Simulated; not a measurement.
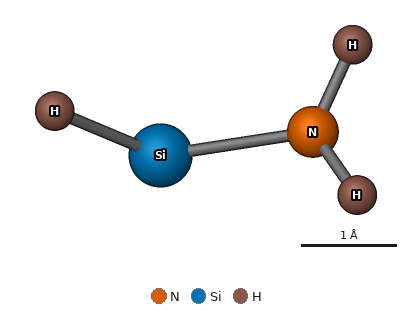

**Figure 1.** The starting structure (ball-and-stick view, seen at a tilt). Bond lengths as drawn: H–N 1.00 to 1.01 Å, H–Si 1.50 Å and N–Si 1.71 Å.

## Geometry relaxation, with input and output: SiNH₃

SiNH₃, computed with B3LYP/def2-SVP, RKS.

Figures and captions count atoms from 1; the log counts them from 0 in places.

### The input
```yaml
crystal:
  periodic: [false, false, false]
  atoms:
    - {symbol: "N", position_ang: [-1.027000, 0.622100, -0.768300]}
    - {symbol: Si, position_ang: [0.527700, 0.579900, -0.050700]}
    - {symbol: H, position_ang: [-1.817900, 0.144500, -0.364600]}
    - {symbol: H, position_ang: [-1.296600, 1.349400, -1.406800]}
    - {symbol: H, position_ang: [0.716400, 1.354100, 1.225100]}
basis:
  gaussian:
    orbitals: def2-SVP
hamiltonian:
  xc: {name: B3LYP}
relax: {}
```

Launched with:
```bash
dft run job.yaml --threads 1 --pin off --max-ram 3480MiB --events-out events.jsonl --progress --plain --runs-dir runs
```

### The program's output
```
The last accepted step is kept in runs//last_step.txt (removed where the run ends without a failure and the disk answers)
Functional definition: B3LYP
  name "B3LYP"
  parameter a0 = 0.2
  parameter ax = 0.72
  parameter ac = 0.81
  exchange = (1 - a0 - ax)*slater_x + ax*b88_x + a0*exact_x
  correlation = (1 - ac)*vwn_rpa_c + ac*lyp_c
494 factors; integrals over basis functions are off by at most 2.6e-4 eV
mean field evaluation 1: about -9405.2921 eV, gradient 5.5e1 eV
mean field evaluation 2: about -9369.1816 eV, gradient 1.1e2 eV
mean field evaluation 4: about -9411.2828 eV, gradient 4.4e0 eV
mean field evaluation 8: about -9411.3342 eV, gradient 6.0e-2 eV
mean field -9411.33416656 eV, -345.8601513895 hartree, gradient 4.2e-5 eV, S^2 0.000000; 0 other end points of the search recorded, 0 dependent functions left out
the calculation of the forces begins
reference -9411.33437349 eV, -345.8601589941 hartree; 12, 12 occupied and 35, 35 virtual orbitals, 494 factors
relax step   1: F+E_penalty+E_count = -9411.33416656 eV  Δ(F+E_penalty+E_count) = +0.000e0 eV  max|allowed force component| = 2.354e0 eV/Å  Δτ_max = 0.0000 Å  (24 SCF iters, accepted)
these checks for a lower state are left out or cut short: starts, cluster_reference, orbital_swaps, neighbouring_geometries, increment
494 factors; integrals over basis functions are off by at most 3.0e-4 eV
mean field evaluation 16: about -9411.4742 eV, gradient 8.5e0 eV
mean field -9411.79914245 eV, -345.8772389386 hartree, gradient 1.3e-5 eV, S^2 0.000000; 0 other end points of the search recorded, 0 dependent functions left out
the calculation of the forces begins
reference -9411.79934995 eV, -345.8772465639 hartree; 12, 12 occupied and 35, 35 virtual orbitals, 494 factors
relax step   2: F+E_penalty+E_count = -9411.79914245 eV  Δ(F+E_penalty+E_count) = -4.650e-1 eV  max|allowed force component| = 8.848e-1 eV/Å  Δτ_max = 0.1971 Å  (28 SCF iters, accepted)
these checks for a lower state are left out or cut short: starts, cluster_reference, orbital_swaps, neighbouring_geometries, increment
495 factors; integrals over basis functions are off by at most 3.5e-4 eV
mean field -9412.15496622 eV, -345.8903152208 hartree, gradient 1.4e-5 eV, S^2 0.000000; 0 other end points of the search recorded, 0 dependent functions left out
the calculation of the forces begins
reference -9412.15517231 eV, -345.8903227945 hartree; 12, 12 occupied and 35, 35 virtual orbitals, 495 factors
relax step   3: F+E_penalty+E_count = -9412.15496622 eV  Δ(F+E_penalty+E_count) = -3.558e-1 eV  max|allowed force component| = 1.203e0 eV/Å  Δτ_max = 0.1971 Å  (27 SCF iters, accepted)
these checks for a lower state are left out or cut short: starts, cluster_reference, orbital_swaps, neighbouring_geometries, increment
495 factors; integrals over basis functions are off by at most 3.5e-4 eV
mean field evaluation 32: about -9412.5405 eV, gradient 2.0e-3 eV
mean field -9412.54053637 eV, -345.9044846626 hartree, gradient 2.0e-5 eV, S^2 0.000000; 0 other end points of the search recorded, 0 dependent functions left out
the calculation of the forces begins
reference -9412.54074229 eV, -345.9044922298 hartree; 12, 12 occupied and 35, 35 virtual orbitals, 495 factors
relax step   4: F+E_penalty+E_count = -9412.54053637 eV  Δ(F+E_penalty+E_count) = -3.856e-1 eV  max|allowed force component| = 1.518e0 eV/Å  Δτ_max = 0.1970 Å  (25 SCF iters, accepted)
these checks for a lower state are left out or cut short: starts, cluster_reference, orbital_swaps, neighbouring_geometries, increment
494 factors; integrals over basis functions are off by at most 2.9e-4 eV
mean field -9412.76729677 eV, -345.9128179534 hartree, gradient 1.5e-5 eV, S^2 0.000000; 0 other end points of the search recorded, 0 dependent functions left out
the calculation of the forces begins
reference -9412.76749838 eV, -345.9128253627 hartree; 12, 12 occupied and 35, 35 virtual orbitals, 494 factors
relax step   5: F+E_penalty+E_count = -9412.76729677 eV  Δ(F+E_penalty+E_count) = -2.268e-1 eV  max|allowed force component| = 5.561e-1 eV/Å  Δτ_max = 0.1970 Å  (26 SCF iters, accepted)
these checks for a lower state are left out or cut short: starts, cluster_reference, orbital_swaps, neighbouring_geometries, increment
494 factors; integrals over basis functions are off by at most 3.3e-4 eV
mean field -9412.70066645 eV, -345.9103693342 hartree, gradient 1.3e-5 eV, S^2 0.000000; 0 other end points of the search recorded, 0 dependent functions left out
the calculation of the forces begins
reference -9412.70086688 eV, -345.9103767001 hartree; 12, 12 occupied and 35, 35 virtual orbitals, 494 factors
relax step   6: F+E_penalty+E_count = -9412.70066645 eV  Δ(F+E_penalty+E_count) = +6.663e-2 eV  max|allowed force component| = 1.096e0 eV/Å  Δτ_max = 0.1619 Å  (27 SCF iters, rejected (line search))
these checks for a lower state are left out or cut short: starts, cluster_reference, orbital_swaps, neighbouring_geometries, increment
494 factors; integrals over basis functions are off by at most 3.1e-4 eV
mean field -9412.80329643 eV, -345.9141409167 hartree, gradient 8.8e-5 eV, S^2 0.000000; 0 other end points of the search recorded, 0 dependent functions left out
the calculation of the forces begins
reference -9412.80349850 eV, -345.9141483427 hartree; 12, 12 occupied and 35, 35 virtual orbitals, 494 factors
relax step   7: F+E_penalty+E_count = -9412.80329643 eV  Δ(F+E_penalty+E_count) = -3.600e-2 eV  max|allowed force component| = 1.027e0 eV/Å  Δτ_max = 0.0809 Å  (22 SCF iters, accepted)
these checks for a lower state are left out or cut short: starts, cluster_reference, orbital_swaps, neighbouring_geometries, increment
494 factors; integrals over basis functions are off by at most 3.3e-4 eV
mean field -9412.81109484 eV, -345.9144275027 hartree, gradient 2.2e-5 eV, S^2 0.000000; 0 other end points of the search recorded, 0 dependent functions left out
the calculation of the forces begins
reference -9412.81129717 eV, -345.9144349384 hartree; 12, 12 occupied and 35, 35 virtual orbitals, 494 factors
relax step   8: F+E_penalty+E_count = -9412.81109484 eV  Δ(F+E_penalty+E_count) = -7.798e-3 eV  max|allowed force component| = 2.675e-1 eV/Å  Δτ_max = 0.0386 Å  (22 SCF iters, accepted)
these checks for a lower state are left out or cut short: starts, cluster_reference, orbital_swaps, neighbouring_geometries, increment
494 factors; integrals over basis functions are off by at most 3.1e-4 eV
mean field -9412.81084192 eV, -345.9144182081 hartree, gradient 1.3e-5 eV, S^2 0.000000; 0 other end points of the search recorded, 0 dependent functions left out
the calculation of the forces begins
reference -9412.81104309 eV, -345.9144256012 hartree; 12, 12 occupied and 35, 35 virtual orbitals, 494 factors
relax step   9: F+E_penalty+E_count = -9412.81084192 eV  Δ(F+E_penalty+E_count) = +2.529e-4 eV  max|allowed force component| = 6.411e-1 eV/Å  Δτ_max = 0.0439 Å  (23 SCF iters, rejected (line search))
these checks for a lower state are left out or cut short: starts, cluster_reference, orbital_swaps, neighbouring_geometries, increment
494 factors; integrals over basis functions are off by at most 3.2e-4 eV
mean field evaluation 64: about -9412.8193 eV, gradient 1.4e-2 eV
mean field -9412.81928287 eV, -345.9147284073 hartree, gradient 1.0e-5 eV, S^2 0.000000; 0 other end points of the search recorded, 0 dependent functions left out
the calculation of the forces begins
reference -9412.81948484 eV, -345.9147358297 hartree; 12, 12 occupied and 35, 35 virtual orbitals, 494 factors
relax step  10: F+E_penalty+E_count = -9412.81928287 eV  Δ(F+E_penalty+E_count) = -8.188e-3 eV  max|allowed force component| = 3.389e-2 eV/Å  Δτ_max = 0.0214 Å  (22 SCF iters, accepted)
these checks for a lower state are left out or cut short: starts, cluster_reference, orbital_swaps, neighbouring_geometries, increment
494 factors; integrals over basis functions are off by at most 3.2e-4 eV
mean field -9412.81960985 eV, -345.9147404236 hartree, gradient 2.0e-5 eV, S^2 0.000000; 0 other end points of the search recorded, 0 dependent functions left out
the calculation of the forces begins
reference -9412.81981183 eV, -345.9147478464 hartree; 12, 12 occupied and 35, 35 virtual orbitals, 494 factors
relax step  11: F+E_penalty+E_count = -9412.81960985 eV  Δ(F+E_penalty+E_count) = -3.270e-4 eV  max|allowed force component| = 1.898e-2 eV/Å  Δτ_max = 0.0092 Å  (21 SCF iters, accepted)
these checks for a lower state are left out or cut short: starts, cluster_reference, orbital_swaps, neighbouring_geometries, increment
494 factors; integrals over basis functions are off by at most 3.2e-4 eV
mean field -9412.81966293 eV, -345.9147423744 hartree, gradient 4.4e-5 eV, S^2 0.000000; 0 other end points of the search recorded, 0 dependent functions left out
the calculation of the forces begins
reference -9412.81986491 eV, -345.9147497970 hartree; 12, 12 occupied and 35, 35 virtual orbitals, 494 factors
relax step  12: F+E_penalty+E_count = -9412.81966293 eV  Δ(F+E_penalty+E_count) = -5.308e-5 eV  max|allowed force component| = 9.509e-4 eV/Å  Δτ_max = 0.0026 Å  (17 SCF iters, accepted)
```

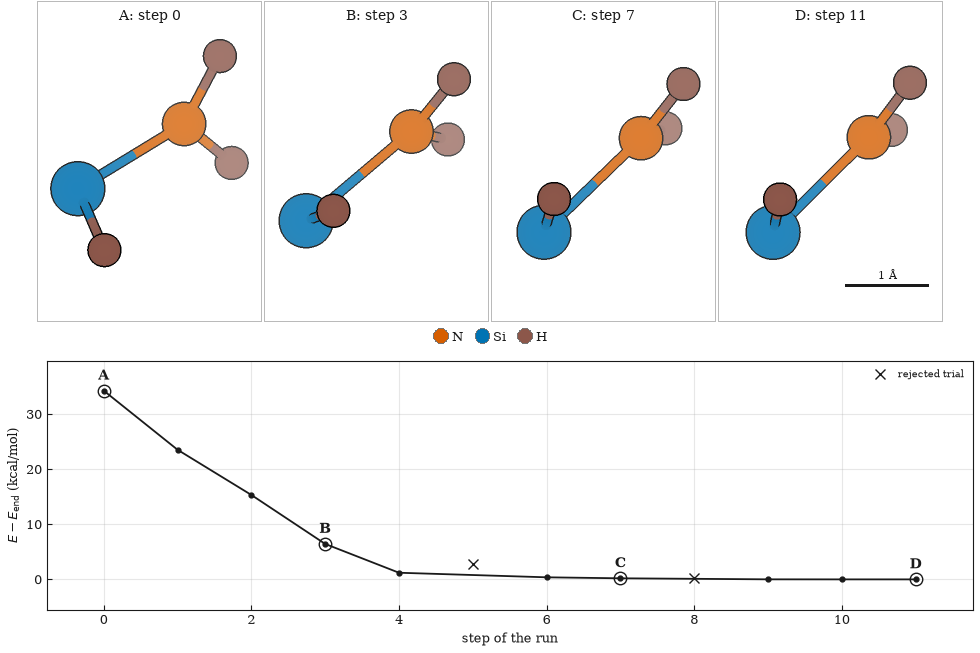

**Figure 2.** Frames of the relaxation (ball-and-stick view, seen at a tilt) above the curves, on which the letters mark them (the first geometry is step 0 here and step 1 in the log).

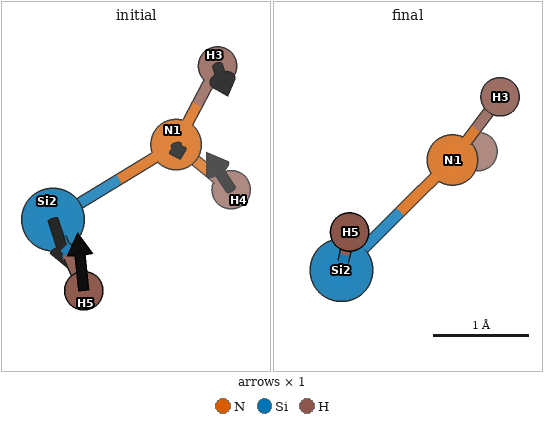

**Figure 3.** Before (left) and after (right) the relaxation, at one scale (ball-and-stick view, seen at a tilt). The black arrows give the displacements, at true length. After 11 geometry steps the energy has fallen by 34.3 kcal/mol. Largest force component: 2.4 eV/Å at the start, 0.00095 eV/Å at the end. The line search rejected the trial steps at points 5, 8 (counted from 0) and went back. H5 moves most after the best rigid fit: 0.62 Å. By element the largest moves are H 0.62 Å, Si 0.59 Å, N 0.19 Å. Among the contacts that change: Si2–H5 1.504 → 1.539 Å, N1–H4 1.005 → 1.017 Å, N1–Si2 1.713 → 1.725 Å, N1–H3 1.008 → 1.017 Å. Among the angles that change: N1–Si2–H5 117.2° → 94.3°, Si2–N1–H3 122.2° → 127.0°. (Atoms are counted from 1 in the order of the input.)

```
494 factors; integrals over basis functions are off by at most 3.2e-4 eV
mean field -9412.81966293 eV, -345.9147423744 hartree, gradient 4.4e-5 eV, S^2 0.000000; 1 other end points of the search recorded, 0 dependent functions left out
the calculation of the forces begins
reference -9412.81986491 eV, -345.9147497970 hartree; 12, 12 occupied and 35, 35 virtual orbitals, 494 factors
Total energy: -9412.81986491 eV, -345.9147497970 hartree
Atom 0 at    -0.975864     0.786257    -0.678416 Å, force     0.000123    -0.000106     0.000930 eV/Å
Atom 1 at     0.678120     1.022394    -0.250705 Å, force    -0.000860    -0.000206     0.000631 eV/Å
Atom 2 at    -1.748278     0.585866    -0.047349 Å, force     0.000440     0.000188    -0.000951 eV/Å
Atom 3 at    -1.289514     0.837499    -1.644774 Å, force    -0.000022    -0.000018     0.000208 eV/Å
Atom 4 at     0.438137     0.817984     1.255944 Å, force     0.000319     0.000141    -0.000818 eV/Å
Dipole moment:    -0.455105    -0.067624    -0.093266 e Å
```

### Trajectory as extended XYZ (Å, eV, eV/Å), 12 frames, from step=1 to step=12
```
5
Properties=species:S:1:pos:R:3:forces:R:3 step=1 energy=-9411.33417
N    -1.0270    0.6221   -0.7683   -0.5957  -0.1144   0.3851
Si    0.5277    0.5799   -0.0507    2.3538  -0.8829  -1.1623
H    -1.8179    0.1445   -0.3646   -0.6205   0.1279   0.2923
H    -1.2966    1.3494   -1.4068   -0.2454   0.3361  -0.5016
H     0.7164    1.3541    1.2251   -0.8922   0.5334   0.9864
5
Properties=species:S:1:pos:R:3:forces:R:3 step=2 energy=-9411.79914
N    -0.9980    0.6379   -0.7402   -0.3259  -0.2987   0.1908
Si    0.6550    0.5786   -0.1818    0.4163   0.8848   0.0139
H    -1.7878    0.2228   -0.2390    0.0263   0.6922   0.1736
H    -1.2955    1.3166   -1.4392    0.0185  -0.5065  -0.3605
H     0.5289    1.2941    1.2349   -0.1351  -0.7718  -0.0178
5
Properties=species:S:1:pos:R:3:forces:R:3 step=3 energy=-9412.15497
N    -0.9842    0.6584   -0.7337   -0.2616   0.2709   0.1292
Si    0.7293    0.7018   -0.2831   -1.0913   0.9939   1.0060
H    -1.7577    0.3537   -0.0970    0.7642   0.9132  -0.6452
H    -1.3180    1.1949   -1.5661    0.2415  -1.2034   0.5845
H     0.4332    1.1413    1.3145    0.3472  -0.9745  -1.0745
5
Properties=species:S:1:pos:R:3:forces:R:3 step=4 energy=-9412.54054
N    -0.9821    0.7029   -0.7183   -0.2851   0.5664  -0.4595
Si    0.7154    0.8663   -0.2796   -0.9258   0.3636   0.8311
H    -1.7420    0.4815   -0.0425    0.5394   0.4964  -0.7540
H    -1.3338    1.0270   -1.6679    0.5029  -0.9745   1.5182
H     0.4452    0.9723    1.3430    0.1687  -0.4519  -1.1359
5
Properties=species:S:1:pos:R:3:forces:R:3 step=5 energy=-9412.76730
N    -0.9760    0.7171   -0.6474    0.1324   0.3841  -0.0854
Si    0.6885    1.0475   -0.2722   -0.5561  -0.2428   0.2505
H    -1.8049    0.6037   -0.0515    0.4823  -0.0585  -0.1236
H    -1.2388    0.8635   -1.6149   -0.3028  -0.1281  -0.2193
H     0.4338    0.8183    1.2207    0.2442   0.0453   0.1779
5
Properties=species:S:1:pos:R:3:forces:R:3 step=6 energy=-9412.70067 accepted=F
N    -0.9733    0.8130   -0.7301   -0.1994  -0.3234   1.0958
Si    0.6665    0.9096   -0.2193    0.6862   0.4290  -0.6478
H    -1.6732    0.5095   -0.0541   -0.2821   0.3075  -0.1783
H    -1.3602    0.9096   -1.6582    0.1633  -0.1271  -0.3228
H     0.4428    0.9084    1.2965   -0.3681  -0.2860   0.0531
5
Properties=species:S:1:pos:R:3:forces:R:3 step=7 energy=-9412.80330
N    -0.9637    0.7787   -0.6803   -1.0268  -0.0855  -0.3411
Si    0.6616    1.0251   -0.2584    0.7806   0.0926   0.2539
H    -1.7290    0.5917   -0.0262    0.1434   0.0275  -0.2930
H    -1.2873    0.8409   -1.6534    0.0741  -0.0525   0.4431
H     0.4209    0.8137    1.2529    0.0287   0.0179  -0.0628
5
Properties=species:S:1:pos:R:3:forces:R:3 step=8 energy=-9412.81109
N    -0.9610    0.7877   -0.6822   -0.2619  -0.0379  -0.0157
Si    0.6956    1.0215   -0.2405   -0.1647   0.0038  -0.2127
H    -1.7409    0.5855   -0.0569    0.1550   0.0215   0.1023
H    -1.3168    0.8352   -1.6365    0.2675   0.0368  -0.0197
H     0.4257    0.8201    1.2508    0.0042  -0.0241   0.1458
5
Properties=species:S:1:pos:R:3:forces:R:3 step=9 energy=-9412.81084 accepted=F
N    -0.9859    0.7841   -0.6813    0.6411   0.1081   0.1412
Si    0.6645    1.0397   -0.2506    0.0663  -0.0462  -0.0310
H    -1.7396    0.6028   -0.0390   -0.4257  -0.1379   0.1679
H    -1.2760    0.8227   -1.6467   -0.2488   0.0303  -0.2949
H     0.4396    0.8007    1.2524   -0.0329   0.0457   0.0168
5
Properties=species:S:1:pos:R:3:forces:R:3 step=10 energy=-9412.81928
N    -0.9721    0.7865   -0.6810    0.0041   0.0028   0.0077
Si    0.6818    1.0227   -0.2495   -0.0298  -0.0014  -0.0312
H    -1.7396    0.5870   -0.0448   -0.0226  -0.0065   0.0212
H    -1.2967    0.8367   -1.6436    0.0339   0.0059  -0.0190
H     0.4291    0.8171    1.2535    0.0145  -0.0008   0.0213
5
Properties=species:S:1:pos:R:3:forces:R:3 step=11 energy=-9412.81961
N    -0.9751    0.7863   -0.6794    0.0110   0.0016   0.0132
Si    0.6790    1.0226   -0.2496   -0.0131  -0.0009  -0.0190
H    -1.7470    0.5864   -0.0481   -0.0092  -0.0041   0.0168
H    -1.2920    0.8370   -1.6445    0.0156   0.0042  -0.0145
H     0.4378    0.8178    1.2564   -0.0043  -0.0008   0.0035
5
Properties=species:S:1:pos:R:3:forces:R:3 step=12 energy=-9412.81966
N    -0.9759    0.7863   -0.6784    0.0001  -0.0001   0.0009
Si    0.6781    1.0224   -0.2507   -0.0009  -0.0002   0.0006
H    -1.7483    0.5859   -0.0473    0.0004   0.0002  -0.0010
H    -1.2895    0.8375   -1.6448    0.0000   0.0000   0.0002
H     0.4381    0.8180    1.2559    0.0003   0.0001  -0.0008
```

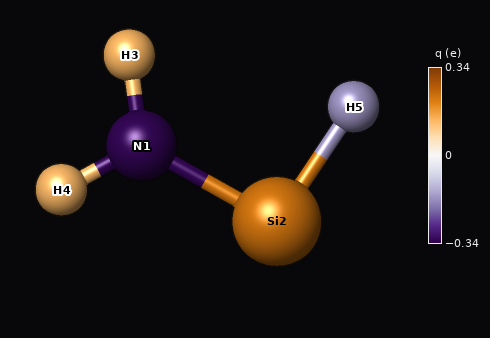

**Figure 4.** Mulliken charges, as the colour of each atom (ball-and-stick view, seen on its broad side; atoms are numbered from 1 in the order of the input). By element: N −0.33, Si +0.22 and H −0.16 to +0.13 e.

### Summary

| quantity | value |
| --- | --- |
| outcome | converged |
| total energy | −345.914750 hartree |
| basis functions | 47 |
| largest force | 0.001 eV/Å |
| SCF solution under orbital rotations | stable |
| dipole moment | 2.25 D |
| hardware | 1 thread of Arm Neoverse V1, 24 GiB of memory available, shared host |
| wall time | 12 s |
| peak memory | 0.1 GiB |
